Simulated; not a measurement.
# Bands of MoSeS along high-symmetry lines

A single layer of MoSeS with a hexagonal cell, 3.2 Å from its lowest to its highest nuclei, a = 3.217 Å in the plane. The plot shows bands computed with PBE (a plane-wave cutoff of 420 eV and 9 × 9 × 1 k-points). Dots are the computed points. Zero is the top of the valence band.

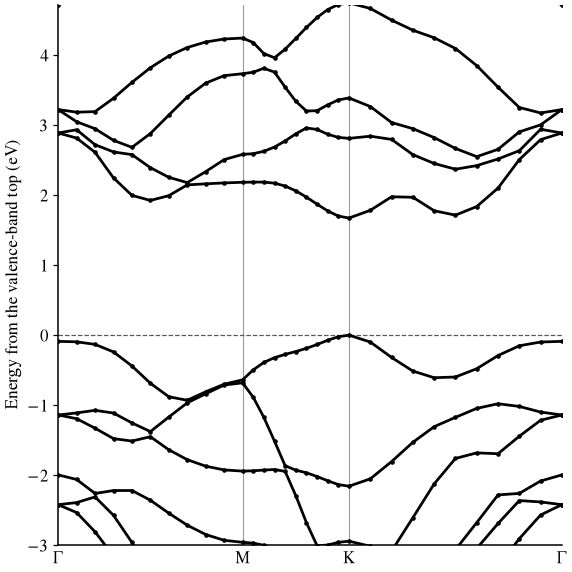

**Where on the path is the highest filled state?** At K.

**Where does the lowest empty state lie?** At K.

**Is the gap on this path direct, and how large is it?** Direct, 1.67 eV.

PBE as a rule gives too small a gap, so the measured one is probably larger. The run leaves out spin–orbit coupling, which splits some of these bands by up to a few tenths of an eV.

Run time: 6.9 s on 1 × NVIDIA H100 80GB HBM3 (shared by up to 6 runs) with 2 threads of AMD EPYC 7R13 (Zen 3), shared host (SCF and bands, PBE, MoSeS, 3 atoms, k-mesh 9×9×1, cutoff 420 eV).
